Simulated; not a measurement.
# ZnRe in the Bh ordering: electron–phonon coupling and resistivity, part 2 of 4

The plan: relax ZnRe in the Bh ordering, check its phonons, and, if the lattice is stable, compute its Eliashberg function and ρ(T).

DFT PBEsol, scalar-relativistic, plane waves, PAW.

So far. Step 2 (Rough relaxation): The largest force is now zero by symmetry and the largest stress component 0.051 GPa. Step 3 (Relaxation): The largest force is now zero by symmetry and the largest stress component 0.023 GPa. The relaxed cell has a = 2.715, c = 4.411 Å (conventional setting).

The structure was built from a prototype and need not be the compound's stable phase.

**4. Tight relaxation**

No force is left; the cell is relaxed once more with another smearing and tight thresholds.

Input file input.yaml:

```yaml
crystal:
  lattice:
    - [2.7147080759, -2.8364e-06, 0.0]
    - [-1.3573515816, 2.3510075758, 0.0]
    - [0.0, 0.0, 4.4113575663]
  atoms:
    - { symbol: Re, position: [0.3333333333, 0.6666666667, 0.25] }
    - { symbol: Zn, position: [0.6666666667, 0.3333333333, 0.75] }
kpoints:
  mp_grid: { grid: [12, 12, 8] }
hamiltonian:
  xc: pbesol
scf:
  occupations: { method: methfessel_paxton, width: 0.2 }
output:
  forces: true
  stress: true
  eigenvalues: true
  write_density: true
  write_potential: true
  elf: true
  volumetric_format: npy
relax:
  adjacent_minimum: "off"
  f_tol: 0.001
  max_steps: 60
  cell: { stress_tol: 0.01 }
```

On the command line:

```console
> dft run input.yaml --threads 4 --pin off --max-ram 8192MiB --backend cpu --events-out ev --progress --plain --runs-dir out
```

Numbers of over 12 decimals in the logs are rounded to 6 here.

Log:

```text
[the first part of the log is left out]
  E_xc         = -538.208481
  E_vxc        = -358.218321  (∫ρ·V_xc dr)
  E_paw        = -10317.410725  (= ΣΔE_a)
  E_vpaw       = -533.985020  (= ΣTr[D̂ρ^β])
  E_aug_tail   = -0.000417  (compensation charges beyond the density's cutoff)
  E_ewald      = -3154.124442
  E_core_change = 1.030616  (= ΣΔE_core)
  E_smearing   = 0.001839  (= −TS)
  E_closure    = 0.000000  (closes the sum)
  Σ components = -14017.683567   (vs F -14017.683567, Δ=0.00e0)
[...]
--- Stress (GPa, compression-positive) ---
       -0.000937       0.000000       0.000000
        0.000000      -0.000937       0.000000
        0.000000       0.000000       0.000378
  P = ⅓ Tr σ = -0.0005 GPa (-0.005 kbar)
--- Band table (eV; the first three rows and the last of 95) ---
[...]
--- Relaxed structure (3 steps of the walk, 3 accepted, 1 SCFs on fresh bases) ---
[...]
cell:  # Å, volume = 28.1506 Å³
    - [2.714697, -2.8363626243765053e-6, 0.0]
    - [-1.357346, 2.350998, 0.0]
    - [0.0, 0.0, 4.410775]
  atoms:
    - { symbol: Re, position: [0.333333, 0.666667, 0.250000] }
    - { symbol: Zn, position: [0.666667, 0.333333, 0.750000] }
```

Run time: 6.7 s. Hardware: 4 threads of Arm Neoverse V1, shared host; peak memory 0.4 GiB.

Little changed from the start: no atom moved by 0.005 Å and no cell edge by 0.1 %.

Numbers from this step:

```
pressure : -4.99e-4 GPa
```

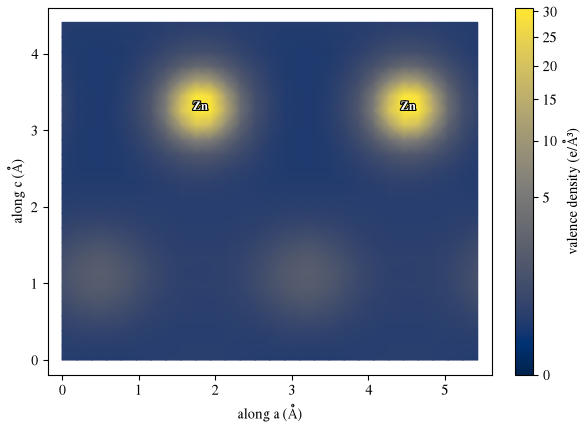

Valence density in the ac plane at fractional y = 0.333, with atoms of Zn within 0.2 Å of it. It is the smooth field of the valence electrons, not physical close to the nuclei. The colour scale is stretched toward low values.

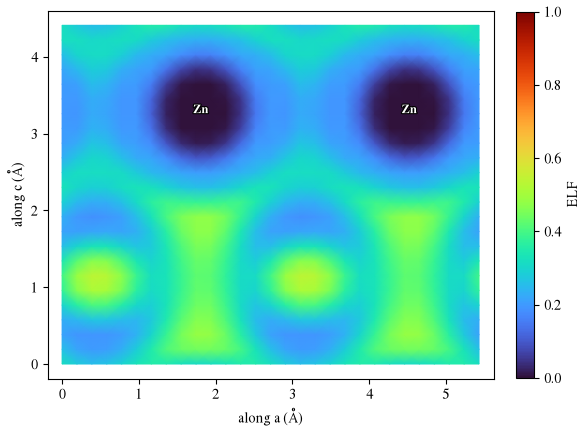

ELF in the ac plane at fractional y = 0.333, with atoms of Zn within 0.2 Å of it. It is the smooth field of the valence electrons, not physical close to the nuclei.

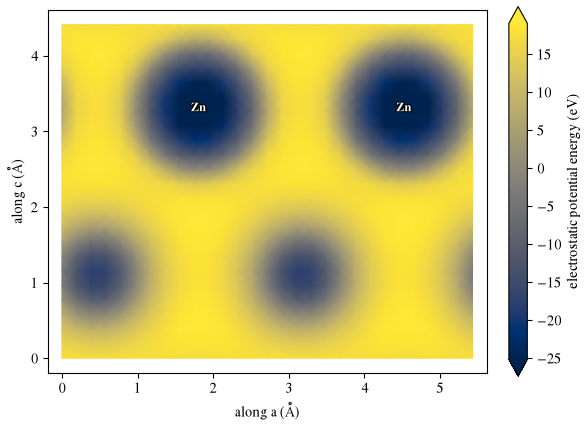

Electrostatic potential energy in the ac plane at fractional y = 0.333, with atoms of Zn within 0.2 Å of it. With pseudopotentials it is smooth inside the atoms' cores, unlike the true potential.

The largest force is now zero by symmetry and the largest stress component 9.4e-4 GPa, small enough for phonons.

**5. Phonons by linear response: q 2×2×1, k 6×6×4**

Before any scattering is computed, the phonons show whether the structure is a minimum.

Input file input.yaml:

```yaml
crystal:
  lattice:
    - [2.7146968689, -2.8364e-06, 0.0]
    - [-1.3573459781, 2.3509978702, 0.0]
    - [0.0, 0.0, 4.4107747774]
  atoms:
    - { symbol: Re, position: [0.3333333333, 0.6666666667, 0.25] }
    - { symbol: Zn, position: [0.6666666667, 0.3333333333, 0.75] }
kpoints:
  mp_grid: { grid: [6, 6, 4] }
hamiltonian:
  xc: pbesol
scf:
  occupations: { method: methfessel_paxton, width: 0.2 }
output:
  eigenvalues: true
phonons:
  method: dfpt
  qmesh: [2, 2, 1]
  temperatures: { t_max: 1000, t_step: 50 }
  qpath:
    path:
      - [[0.0, 0.0, 0.0], [0.5, 0.0, 0.0], [0.33333333, 0.33333333, 0.0], [0.0, 0.0, 0.0], [0.0, 0.0, 0.5], [0.5, 0.0, 0.5], [0.33333333, 0.33333333, 0.5], [0.0, 0.0, 0.5]]
      - [[0.5, 0.0, 0.5], [0.5, 0.0, 0.0]]
      - [[0.33333333, 0.33333333, 0.5], [0.33333333, 0.33333333, 0.0]]
    npoints: 10
```

Log:

```text
[...]
Crystal: 2 atoms, lattice volume = 28.151 Å³
Basis set: ecut = 420 eV, 549 PW (Γ), exchange–correlation on 40×40×60 points (8 copies of the dense FFT grid, shifted against one another)
Bands: 18, of which v1, the nominal top of the filled ones, is band 14 counted from 1 (13 counted from 0)
Symmetry: 12 space group operations
k-points: 21 of 144 (time reversal used)
[...]
SCF iter   1: F=—  HF=-14017.632215 eV  |F-HF|=—  |Δ(HF+E_count)|=         —  Δρ=7.87e-3  dr2=2.21e-2  ethr=1.77e-3  ⟨swp⟩=4.8  Hψ=1809  notcnv=0
[...]
SCF iter   9: F=-14017.627454 eV  HF=-14017.627454 eV  |F-HF|=7.28e-12  |Δ(HF+E_count)|=    0.00e0  S|Δr|=    0.00e0  Δρ=5.25e-8  dr2=2.82e-13  ethr=1.00e-12  ⟨swp⟩=5.2  Hψ=1628  notcnv=0
SCF 1 converged in 9 iterations: F = -14017.627454 eV  dr2 = 2.82e-13
[...]
phonons: the bands overlap, so this run is a metal and interpolates without the dipole-dipole term. If the crystal is really an insulator or semiconductor, its LO-TO splitting is missing
NSCF: frozen V_eff on 21 k-points
[...]
DFPT response loops at q = (0, 0, 0) (fractional): preconditioner auto → Kerker (q_TF=auto, 2.709 Å⁻¹) (partly filled bands, converged f_vac=0.000); β = 1.00, the filter's whole step (`scf.mixing.beta` (0.50) is not read by the response loops under this deck's `scf.mixing.preconditioner`; to damp them name `kerker` or `kerker_dos`, under which they read `scf.mixing.beta`, and type it under 1.00, their step now; both keys bind the ground state too); Broyden in place of MSR1
[...]
SCF converged after 9 iterations
Stability not checked: this state was not tested for a lower state beside it, because cold or Methfessel-Paxton smearing, or corrected tetrahedra, fill the levels in a way that the test cannot read (fill_not_monotonic; see scf.lower_state_search)
Free energy (F): -14017.627454 eV
[...]
Internal energy: -14017.618837 eV  (E = F + TS)
E sigma→0 (E₀):  -14017.625300 eV
Entropy (-TS):   -0.008617 eV (-4.309 meV/atom)
Fermi energy:    18.333714 eV
[...]
--- Band table (eV; the first three rows and the last of 21) ---
  k-point 0: bands = [... 10 lower, 13.3714, 16.9112, 17.2226, 17.2226, 20.3328, 20.3328, 23.6770, 32.5604]
  k-point 1: bands = [... 10 lower, 12.6454, 15.8334, 17.2723, 17.2723, 20.2961, 20.2961, 25.8798, 32.5389]
  k-point 2: bands = [... 10 lower, 11.4930, 15.2486, 17.3246, 17.3246, 20.2569, 20.2569, 28.2128, 32.4546]
  k-point 20: bands = [... 10 lower, 15.0716, 15.9089, 16.5938, 18.6739, 19.7310, 23.5126, 24.7892, 25.6410]
--- Phonons (Γ-DFPT): 4 representative perturbations + reference (Σ response iterations 12) ---
  ASR residual: 6.462e-5 → 0.000e0 eV/Å²; symmetrization residual: 7.290e-6 eV/Å²
  ASR residual per site (eV/Å²): 6.46e-5 1.17e-5
  Γ frequencies (cm⁻¹): 0.00 0.00 0.00 107.18 107.18 247.66
--- Phonons (arbitrary-q DFPT): 2 irreducible q on the 2×2×1 mesh ---
  q = [0.0000, 0.0000, 0.0000] (star 1, of the zone-centre solve; hermiticity 1.34e-6, symmetrization 1.88e-7): -0.00 -0.00 0.00 107.18 107.18 247.66
  q = [0.0000, -0.5000, 0.0000] (star 3, 6 solved perturbations in 318 linear systems a pass and spin channel, the states on 60 of 144 k-point pairs; hermiticity 2.39e-5, symmetrization 8.28e-6): -39.77 100.76 116.02 168.76 210.66 212.19
  sum rule: each row above includes the acoustic sum rule's correction from the zone centre's row sums; it moved no ω² by more than (0.31 cm⁻¹)²
  mesh force constants: q→R imaginary residual 7.06e-18; ASR residual 6.462e-5 → 0.000e0 eV/Å²; symmetrization residual 7.105e-15 eV/Å²
  interpolated dispersion: 93 rows × 6 modes
  density of states and harmonic sums: on the 26×26×14 q-mesh, interpolated from the force constants of a 2×2×1 supercell (no non-analytic term)
  largest difference from the sums on the solved wave vectors: F 2.92e-1 eV, S 4.05e-4 and C_V 1.13e-4 eV/K
  zero-point energy: 0.049013 eV/cell   skipped modes (ω ≤ 0): 125, of them read as no rigid motion or as one in doubt: 122 (1.883e-1 modes/cell left out, lowest -39.77 cm⁻¹)   left out of the sums: 3.14e-2 of the cell's modes: C_V's classical limit lies that fraction below 3 k_B per atom; for a crystal, a wire or a layer, F and S can be off by more, and a phonons.interpolated_qmesh denser along its periods is the remedy for the sampling
```

Run time: 8.7 s. Hardware: 4 threads; peak memory 0.47 GiB.

Numbers from this step:

| Property | Result |
| --- | --- |
| share of imaginary modes in the plain interpolation between solved wavevectors | 0.0317 |
| highest frequency, solved or plainly interpolated | 247.7 cm⁻¹ |

Solved on the 2×2×1 mesh alone; all other wavevectors are interpolated, and an axis with one point has no dispersion of its own. The phonon branches at the labelled points (cm⁻¹):

```
    point  branch 1  branch 2  branch 3  branch 4  branch 5  branch 6
        Γ         0         0         0       107       107       248
        M       -40       101       116       169       211       212
        K       103       117       132       170       180       209
        Γ         0         0         0       107       107       248
        A        55        55        92        92       126       213
        L       -30       106       113       180       201       210
        H       103       132       132       170       170       209
        A        55        55        92        92       126       213
jump to L       -30       106       113       180       201       210
        M       -40       101       116       169       211       212
jump to H       103       132       132       170       170       209
        K       103       117       132       170       180       209
```

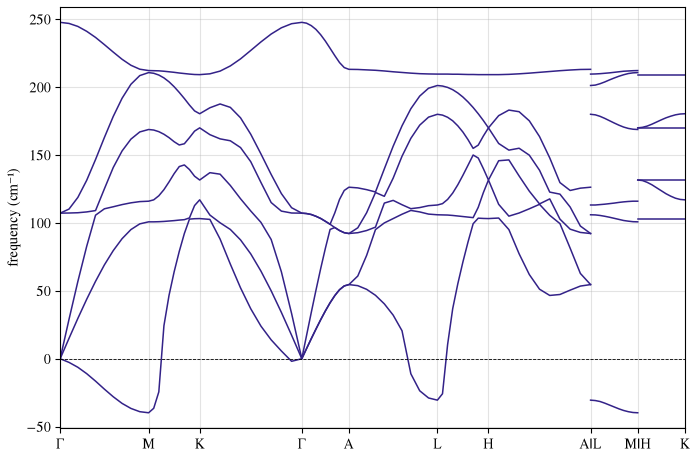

Phonon branches along the path.

Lowest modes at the softest wavevector of the mesh. Modes at q = (0.000, 0.500, 0.000), with each element's share of the kinetic energy (negative means imaginary):

| mode | frequency (cm⁻¹) | Re % | Zn % |
| --- | --- | --- | --- |
| 1 | -39.8 | 96 | 4 |
| 2 | 100.8 | 97 | 3 |
| 3 | 116.0 | 4 | 96 |
| 4 | 168.8 | 75 | 25 |
| 5 | 210.7 | 25 | 75 |
| 6 | 212.2 | 3 | 97 |

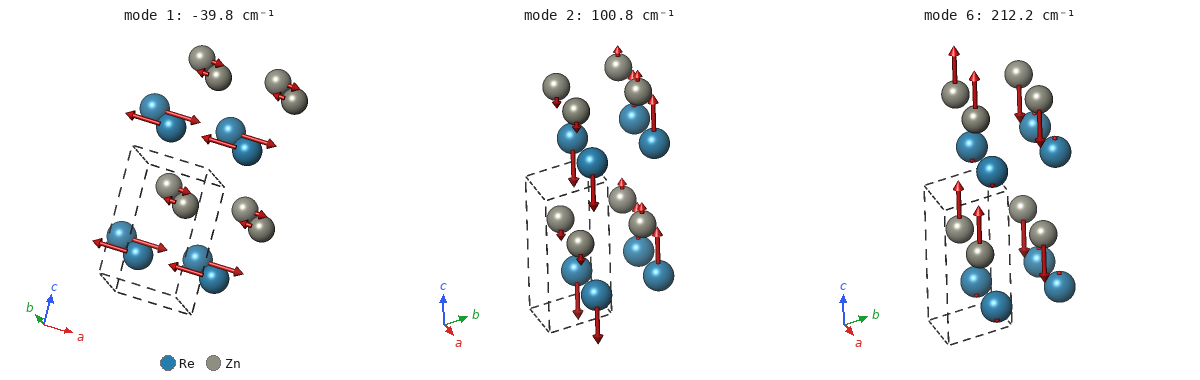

Displacement patterns of modes 1, 2 and 6 at q = (0.000, 0.500, 0.000); arrows are exaggerated. 2×2×2 cells are drawn.

Among the solved wavevectors the lowest mode, translations apart, is -39.8 cm⁻¹, imaginary.

**6. Phonons by linear response: q 3×3×2, k 9×9×6**

An imaginary mode on so few k-points may come from the sampling, so the phonons are repeated with another q and k mesh.

Changes to input.yaml since step 5:

```diff
@@ -9,3 +9,3 @@
 kpoints:
-  mp_grid: { grid: [6, 6, 4] }
+  mp_grid: { grid: [9, 9, 6] }
 hamiltonian:
@@ -18,3 +18,3 @@
   method: dfpt
-  qmesh: [2, 2, 1]
+  qmesh: [3, 3, 2]
   temperatures: { t_max: 1000, t_step: 50 }
```

Log:

```text
[...]
Crystal: 2 atoms, lattice volume = 28.151 Å³
Basis set: ecut = 420 eV, 549 PW (Γ), exchange–correlation on 40×40×60 points (8 copies of the dense FFT grid, shifted against one another)
Bands: 18, of which v1, the nominal top of the filled ones, is band 14 counted from 1 (13 counted from 0)
Symmetry: 12 space group operations
k-points: 48 of 486 (time reversal used)
[...]
SCF iter   1: F=—  HF=-14017.679110 eV  |F-HF|=—  |Δ(HF+E_count)|=         —  Δρ=1.09e-2  dr2=6.20e-2  ethr=1.77e-3  ⟨swp⟩=4.9  Hψ=4085  notcnv=0
[...]
SCF iter   9: F=-14017.662711 eV  HF=-14017.662711 eV  |F-HF|=3.64e-12  |Δ(HF+E_count)|=    0.00e0  S|Δr|=    0.00e0  Δρ=3.33e-8  dr2=1.64e-13  ethr=1.00e-12  ⟨swp⟩=5.0  Hψ=3612  notcnv=0
SCF 1 converged in 9 iterations: F = -14017.662711 eV  dr2 = 1.64e-13
[...]
SCF converged after 9 iterations
[...]
Free energy (F): -14017.662711 eV
[...]
Internal energy: -14017.663137 eV  (E = F + TS)
E sigma→0 (E₀):  -14017.662818 eV
Entropy (-TS):   0.000426 eV (0.213 meV/atom)
Fermi energy:    18.521548 eV
[...]
--- Band table (eV; the first three rows and the last of 48) ---
  k-point 0: bands = [... 10 lower, 13.3332, 16.9260, 17.1111, 17.1111, 20.2962, 20.2962, 23.6990, 32.4732]
  k-point 1: bands = [... 10 lower, 13.0255, 16.3012, 17.1358, 17.1358, 20.2785, 20.2785, 24.8204, 32.4579]
  k-point 2: bands = [... 10 lower, 12.1026, 15.5022, 17.1871, 17.1871, 20.2412, 20.2412, 26.9836, 32.4383]
  k-point 47: bands = [... 10 lower, 15.0613, 15.8168, 16.4935, 18.6892, 19.8012, 23.5429, 24.8095, 25.5755]
[...]
ASR residual: 1.556e-5 → 0.000e0 eV/Å²; symmetrization residual: 1.037e-5 eV/Å²
  ASR residual per site (eV/Å²): 1.56e-5 1.08e-5
  Γ frequencies (cm⁻¹): 0.00 0.00 0.00 110.02 110.02 249.35
--- Phonons (arbitrary-q DFPT): 6 irreducible q on the 3×3×2 mesh ---
[...]
interpolated dispersion: 93 rows × 6 modes
[...]
zero-point energy: 0.051566 eV/cell   skipped modes (ω ≤ 0): 3   left out of the sums: 4.90e-5 of the cell's modes: C_V's classical limit lies that fraction below 3 k_B per atom; for a crystal, a wire or a layer, F and S can be off by more, and a phonons.interpolated_qmesh denser along its periods is the remedy for the sampling
```

The job ended after 81 s (4 threads; peak memory 0.75 GiB).

Numbers from this step:

* zero point energy: 0.05157 eV/cell
* share of imaginary modes in the plain interpolation between solved wavevectors: 0
* highest frequency, solved or plainly interpolated: 249.3 cm⁻¹
* Debye temperature (second moment): 277 K

Solved on the 3×3×2 mesh alone; all other wavevectors are interpolated. Phonon branches along the path, in cm⁻¹:

```csv
point,branch 1,branch 2,branch 3,branch 4,branch 5,branch 6
Γ,0,0,0,110,110,249
M,53,103,128,153,202,214
K,79,80,144,170,192,212
Γ,0,0,0,110,110,249
A,63,63,96,96,141,225
L,91,124,125,128,212,232
H,93,118,124,176,187,229
A,63,63,96,96,141,225
jump to L,91,124,125,128,212,232
M,53,103,128,153,202,214
jump to H,93,118,124,176,187,229
K,79,80,144,170,192,212
```

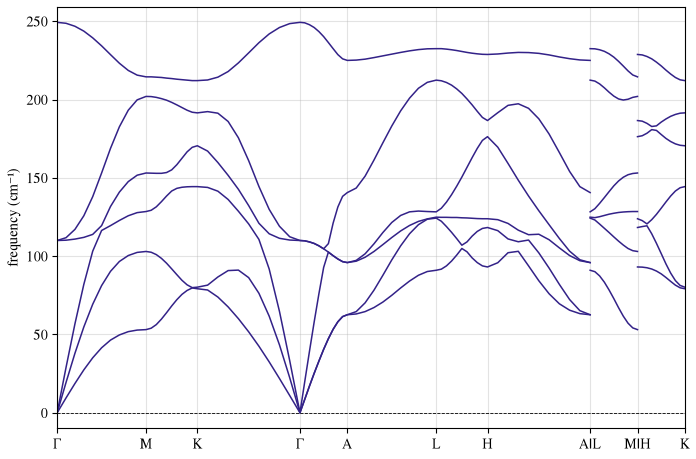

Phonon branches along the path.

Lowest modes at the softest wavevector of the mesh. The modes at q = (0.333, 0.000, 0.000) (shares of kinetic energy by element, %):

```csv
mode,frequency (cm⁻¹),Re %,Zn %
1,48.8,78,22
2,94.8,86,14
3,121.7,22,78
4,138.1,90,10
5,178.3,10,90
6,224.9,14,86
```

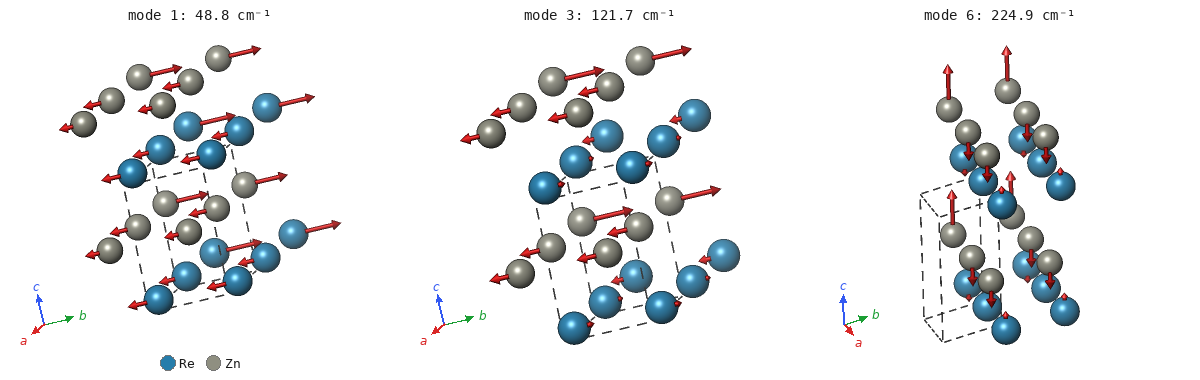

Displacement patterns of modes 1, 3 and 6 at q = (0.333, 0.000, 0.000); arrows are exaggerated. 3×2×2 cells are drawn.

Among the solved wavevectors the lowest mode, translations apart, is 48.8 cm⁻¹, so these are real on this k mesh. This mesh lacks the wavevector at which the coarser one was unstable.

(Continued in part 3 of 4.)

[Logs are printed without paths, hosts, clocks, repeated set-up lines and the standing remarks that a program may print on its own settings, such as how far it seeks lower states.]

[Hosts, paths, dates, database ids (printed as entryN), source tags and the programs' standing remarks are cut or masked in the printed files.]
